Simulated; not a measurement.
Computed against measured: dipole moment

6 molecules with oxygen; the dipole moment in D, computed less measured. Shapes, held fixed at every level: PBE0-D4/def2-TZVP. No vibrational averaging. Dipoles are compared by magnitude; molecules under 1 D, whose direction can flip, are left out. Programs: an electronic-structure code. Measured values: NIST CCCBDB.

Levels: A = PBE-D4/def2-TZVPP; B = r2SCAN-D4/def2-TZVPP; C = wB97M-V/def2-TZVPP.

```json
{"molecule": "H2O (water)", "measured": "1.85", "A": "+0.04", "B": "+0.08", "C": "+0.09"}
{"molecule": "H2CO (SMILES C=O)", "measured": "2.33", "A": "-0.21", "B": "-0.10", "C": "0.00"}
{"molecule": "C2H2O (SMILES C=C=O)", "measured": "1.42", "A": "-0.09", "B": "-0.01", "C": "-0.02"}
{"molecule": "C3H4O (cyclopropanone)", "measured": "2.67", "A": "+0.10", "B": "+0.22", "C": "+0.27"}
{"molecule": "C3H4O2 (2-oxetanone)", "measured": "4.18", "A": "-0.19", "B": "-0.03", "C": "+0.07"}
{"molecule": "C2H6OS (dimethyl sulfoxide)", "measured": "3.96", "A": "-0.27", "B": "-0.12", "C": "+0.03"}
```

Problem. Which level does best on this set, which worst, and which err to one side?

Solution. 
```json
{"level": "PBE-D4/def2-TZVPP", "kind": "GGA", "mean error": "-0.103", "mean absolute error": "0.150", "worst case": "C2H6OS"}
{"level": "r2SCAN-D4/def2-TZVPP", "kind": "meta-GGA", "mean error": "+0.007", "mean absolute error": "0.093", "worst case": "C3H4O"}
{"level": "wB97M-V/def2-TZVPP", "kind": "range-separated hybrid", "mean error": "+0.073", "mean absolute error": "0.080", "worst case": "C3H4O"}
```

On this set wB97M-V/def2-TZVPP has the smallest mean absolute error and PBE-D4/def2-TZVPP the largest. PBE-D4/def2-TZVPP is too low in 4 of 6; wB97M-V/def2-TZVPP is too high in 4 of 6. The smallest two are near a tie. The set is small.

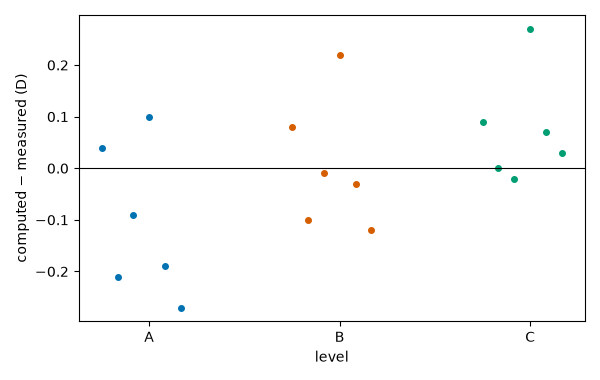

Errors of each level, one point a molecule.

Wall-clock times with 3 to 10 atoms in the input: PBE-D4/def2-TZVPP single point (6 runs), 0.25 to 1.6 s each; r2SCAN-D4/def2-TZVPP single point (6 runs), 0.45 to 3.2 s each; wB97M-V/def2-TZVPP single point (6 runs), 0.55 to 7 s each; PBE0-D4/def2-TZVP vibrational analysis (6 runs), 0.8 to 77 s each. They ran on 2 to 4 threads of Arm Neoverse V1 or Arm Neoverse V2 (where recorded). Launch command of the longest: `dft run in.yaml --threads 4 --pin off --events-out ev --progress --plain --max-ram 10444MiB`. Each time covers all that its run computed. Some hosts were shared with other jobs. The program was a development build.
